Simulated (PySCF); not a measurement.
C5H7N3Si (SMILES C#CCn1ncc([SiH3])n1)

Input file:

```
{"job": {"kind": "nmr", "xc": "PBE0", "basis": "pcSseg-1"}, "charge": 0, "multiplicity": 1}
C      3.671142     0.274541    -0.109440
C      2.713309    -0.268337    -0.576673
C      1.519766    -0.909960    -1.100461
N      0.398132    -0.688189    -0.227490
N      0.141493    -1.464432     0.798490
C     -0.926208    -0.923782     1.358197
C     -1.297801     0.214025     0.620373
Si    -2.710482     1.419153     0.851546
N     -0.422388     0.319531    -0.377361
H      4.522988     0.743098     0.284791
H      1.271483    -0.489695    -2.079675
H      1.685020    -1.988971    -1.178691
H     -1.379712    -1.347291     2.229949
H     -3.001393     1.470108     2.287674
H     -2.308186     2.728754     0.346003
H     -3.884761     0.920389     0.128842
```

Launched as:

```sh
OMP_NUM_THREADS=1 python probes_run.py task.json out
```

Geometry: GFN2-xTB.

All numbers below come from PBE0/pcSseg-1, SCF density, gas phase, non-relativistic in PySCF.

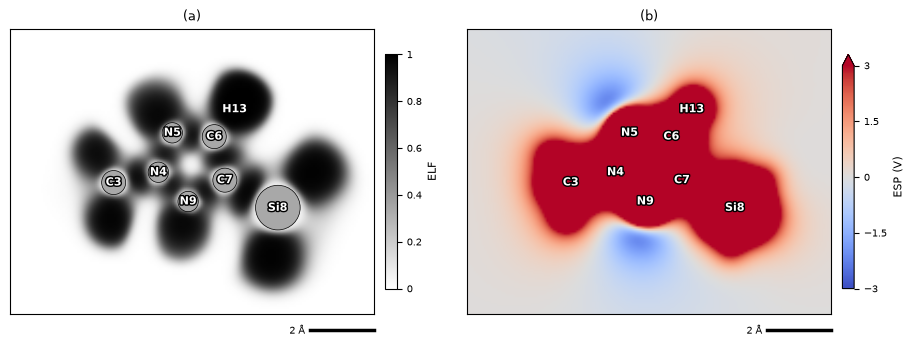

Figure 1. (a) electron localisation function; (b) electrostatic potential on the plane of atoms C6, C7 and N9. Grey discs cover the atomic cores in the ELF map.

What do the fields say about this system?

Answer.
- The section cuts through C, N, Si and H sites.
- N–N (1.31 Å): the ELF peaks at about 0.90 between the atoms: localised, covalent bonding.
- C–N (1.32 Å): the ELF peaks at about 0.90 between the atoms; a covalent bond.
- C–Si (1.87 Å): the ELF peaks at about 1 between the atoms (a shared electron pair).
- C–H (1.07 Å): the ELF climbs to about 1 towards the hydrogen, as it does in any bond to H: an ordinary covalent bond to hydrogen.
- C–N (1.44 Å): the ELF peaks at about 0.95 between the atoms, as expected for localised, covalent bonding.
- The ELF also peaks beside N9 and N5, away from the bonds: lone-pair regions.
- In this plane, outside the dense part of the molecule, the potential is most negative (−2.1 V) near N5.

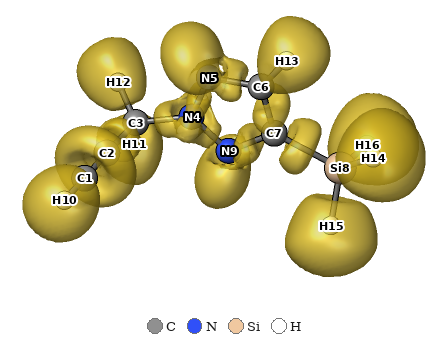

Figure 2. Isosurface of the ELF at 0.75 (yellow), seen across its widest extent. Only the valence region is drawn (cores and ρ < 0.01 e/Å³ removed).

Describe the localisation domains.

Answer. The ELF exceeds this value in three regions between bonded C–C atoms (shared pairs), one region between bonded C–Si atoms (shared pairs), seven regions around hydrogen nuclei and three regions on N in which the atom's valence shell and bonds are merged. Profiles from the grid: C–C (1.20 Å): the ELF peaks at about 0.85 between the atoms; a multiple bond.

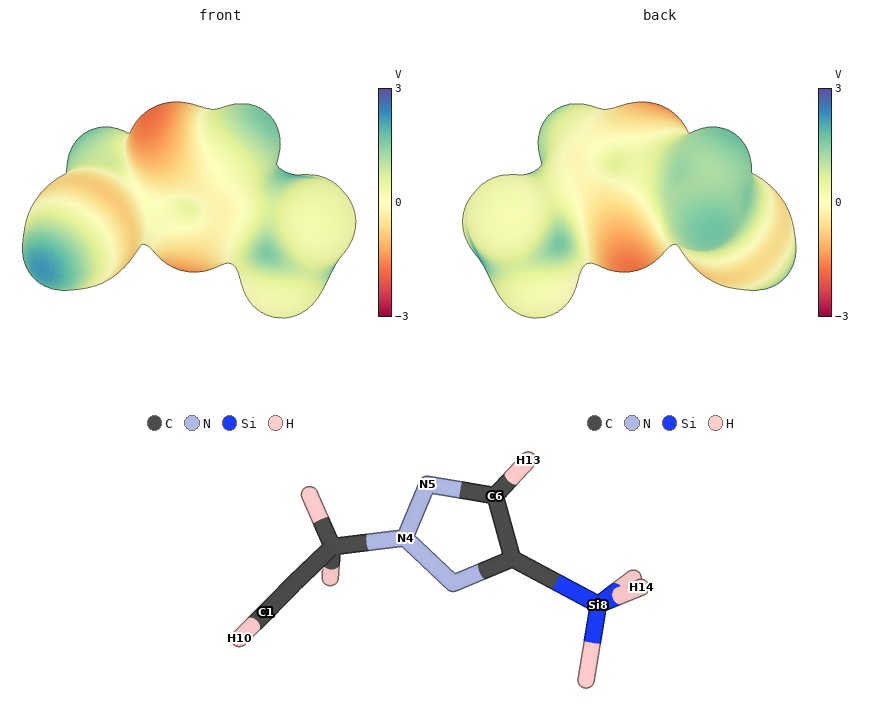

Figure 3. The electrostatic potential painted on the density surface at 0.004 e/bohr³, seen from the front and from behind; red is negative and blue positive. The bare structure is drawn below in the same view.

Where is the surface potential most negative and most positive?

Answer. The most negative region (about −1.7 V) lies over N5 and N9, the most positive (about +2.2 V) over H10.

What dipole moment does the calculation give?

Answer. Its dipole moment is 0.46 D.

Cost: the PBE0/pcSseg-1 NMR shielding run behind this (16 atoms in its input) took 2.3 min on one thread (processor not recorded).
